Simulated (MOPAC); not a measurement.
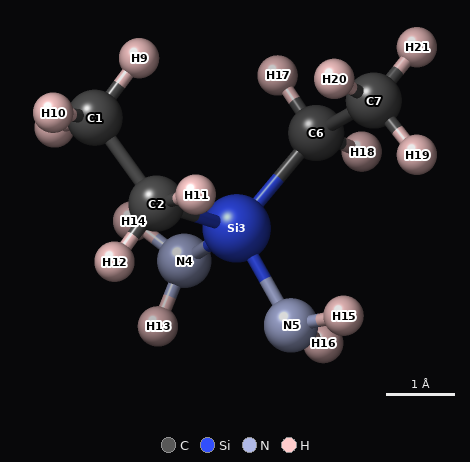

Figure 1. The input geometry (ball-and-stick view, seen at an oblique angle; atoms are numbered from 1 in the order of the input).

## Optimise+frequencies calculation of C4H14N2Si

- system: C4H14N2Si
- method: PM6-D3H4X, closed shell, dispersion D3H4X, COSMO solvent (MOPAC 23.2.5)

The geometry: force field.

Input (calc.mop)
```
PM6-D3H4X SYMMETRY GNORM=0.05 CYCLES=200 EPS=20 NSPA=42 EF THREADS=1 AUX(PRECISION=6)
job C4H14N2Si

C
C 1 r2
Si 2 r3 1 a3
N 3 r4 2 a4 1 d4
N 3 r5 4 a5 2 d5
C 3 r6 4 a6 5 d6
C 6 r7 3 a7 4 d7
H 1 r8 2 a8 3 d8
H 1 r9 8 a9 2 d9
H 1 r10 8 a10 9 d10
H 2 r11 1 a11 10 d11
H 2 r12 11 a12 1 d12
H 4 r13 3 a13 5 d13
H 4 r14 13 a14 3 d14
H 5 r15 3 a15 4 d15
H 5 r16 15 a16 3 d16
H 6 r17 7 a17 3 d17
H 6 r18 17 a18 7 d18
H 7 r19 6 a19 17 d19
H 7 r20 19 a20 6 d20
H 7 r21 20 a21 19 d21

r2 1.577937
r3 1.878526
a3 117.319460
r4 1.590418
a4 111.101640
d4 -70.228480
r5 1.674079
a5 96.147070
d5 115.058340
r6 1.872065
a6 113.542530
d6 117.250900
r7 1.541451
a7 117.114880
d7 -176.742610
r8 1.073195
a8 106.809990
d8 60.332290
r9 1.109688
a9 110.336220
d9 117.110960
r10 1.039418
a10 109.756830
d10 124.516980
r11 1.099283
a11 106.741280
d11 -59.342610
r12 1.078370
a12 105.933970
d12 -116.024430
r13 1.053994
a13 113.218630
d13 42.591330
r14 1.012877
a14 106.551840
d14 -129.425900
r15 1.020056
a15 110.425840
d15 163.586070
r16 1.034111
a16 102.466260
d16 114.545690
r17 1.084533
a17 106.819030
d17 121.711550
r18 1.112775
a18 106.271860
d18 -116.030430
r19 1.083170
a19 109.706910
d19 -176.584070
r20 1.025905
a20 109.555640
d20 122.468190
r21 1.078788
a21 111.003590
d21 -118.508520

NSPA=42 THERMO OLDGEO EPS=20 FORCE PM6-D3H4X AUX(PRECISION=6) THREADS=1
vibrations at the optimised geometry
```

Run on 1 thread of Arm Neoverse N1, 16 GiB of memory available, shared host.

Run as:
```bash
mopac calc.mop
```

What the program printed
```
MOPAC v23.2.5
PM6-D3H4X CALCULATION RESULTS

 *  PM6-D3H4   - CORRECT DISPERSION AND HYDROGEN BOND TERMS USING THE D3H4 METHOD
 *  SYMMETRY   - SYMMETRY CONDITIONS TO BE IMPOSED
 *  EPS=20     - USE COSMO IMPLICIT SOLVATION MODEL
 *  NSPA=   42
 *  EF         - USE EF ROUTINE FOR MINIMUM SEARCH
 *  THREADS=1  - MULTI-THREADING NOT USED
 *  CYCLES=    - DO A MAXIMUM OF 200 STEPS
 *  GNORM      - EXIT WHEN GRADIENT NORM DROPS BELOW 0.050
 *  AUX        - OUTPUT AUXILIARY INFORMATION

                    PARAMETER DEPENDENCE DATA

        REFERENCE ATOM      FUNCTION NO.    DEPENDENT ATOM(S)
           42                 20              20   20    6    6    6    1

             DESCRIPTIONS OF THE FUNCTIONS USED

          UNDEFINED SYMMETRY FUNCTION 20 USED

          UNDEFINED SYMMETRY FUNCTION USED

          UNDEFINED SYMMETRY FUNCTION 20 USED

          UNDEFINED SYMMETRY FUNCTION USED

          UNDEFINED SYMMETRY FUNCTION 20 USED

          UNDEFINED SYMMETRY FUNCTION USED

          UNDEFINED SYMMETRY FUNCTION 20 USED

          UNDEFINED SYMMETRY FUNCTION USED

          UNDEFINED SYMMETRY FUNCTION 20 USED

          UNDEFINED SYMMETRY FUNCTION USED

          UNDEFINED SYMMETRY FUNCTION 20 USED

          UNDEFINED SYMMETRY FUNCTION USED
PM6-D3H4X SYMMETRY GNORM=0.05 CYCLES=200 EPS=20 NSPA=42 EF THREADS=1 AUX(PRECISION=6)
 job C4H14N2Si

  ATOM    CHEMICAL      BOND LENGTH      BOND ANGLE     TWIST ANGLE
 NUMBER    SYMBOL       (ANGSTROMS)      (DEGREES)       (DEGREES)
   (I)                     NA:I           NB:NA:I       NC:NB:NA:I       NA    NB    NC
     1       C          0.00000000       0.0000000       0.0000000        0     0     0
     2       C          1.57793700  *    0.0000000       0.0000000        1     0     0
     3      Si          1.87852600  *  117.3194600  *    0.0000000        2     1     0
     4       N          1.59041800  *  111.1016400  *  -70.2284800  *     3     2     1
     5       N          1.67407900  *   96.1470700  *  115.0583400  *     3     4     2
     6       C          0.00000000  *  113.5425300  *  117.2509000  *     3     4     5
     7       C          1.54145100  *  117.1148800  * -176.7426100  *     6     3     4
     8       H          1.07319500  *  106.8099900  *   60.3322900  *     1     2     3
     9       H          1.10968800  *  110.3362200  *  117.1109600  *     1     8     2
    10       H          1.03941800  *  109.7568300  *  124.5169800  *     1     8     9
    11       H          1.09928300  *  106.7412800  *  -59.3426100  *     2     1    10
    12       H          1.07837000  *  105.9339700  * -116.0244300  *     2    11     1
    13       H          1.05399400  *  113.2186300  *   42.5913300  *     4     3     5
    14       H          1.01287700  *  106.5518400  * -129.4259000  *     4    13     3
    15       H          1.02005600  *  110.4258400  *  163.5860700  *     5     3     4
    16       H          1.03411100  *  102.4662600  *  114.5456900  *     5    15     3
    17       H          1.08453300  *  106.8190300  *  121.7115500  *     6     7     3
    18       H          1.11277500  *  106.2718600  * -116.0304300  *     6    17     7
    19       H          1.08317000  *  109.7069100  * -176.5840700  *     7     6    17
    20       H          0.00000000  *  109.5556400  *  122.4681900  *     7    19     6
    21       H          1.07878800  *  111.0035900  * -118.5085200  *     7    20    19

 *                                                                            *
 *     Error and normal termination messages reported in this calculation     *
 *                                                                            *
 * UNDEFINED SYMMETRY FUNCTION USED                                           *
 * UNDEFINED SYMMETRY FUNCTION USED                                           *
 * UNDEFINED SYMMETRY FUNCTION USED                                           *
 * UNDEFINED SYMMETRY FUNCTION USED                                           *
 * UNDEFINED SYMMETRY FUNCTION USED                                           *
 * UNDEFINED SYMMETRY FUNCTION USED                                           *
 * JOB ENDED NORMALLY                                                         *
 *                                                                            *

 TOTAL JOB TIME:             0.00 SECONDS

 == MOPAC DONE ==
```

Outcome

```json
{"quantity": "outcome", "value": "refused by the program"}
```

Diagnosis

Settings chosen away from the usual ones: eps; keyword; nspa. The program refused the input: “UNDEFINED SYMMETRY FUNCTION USED”
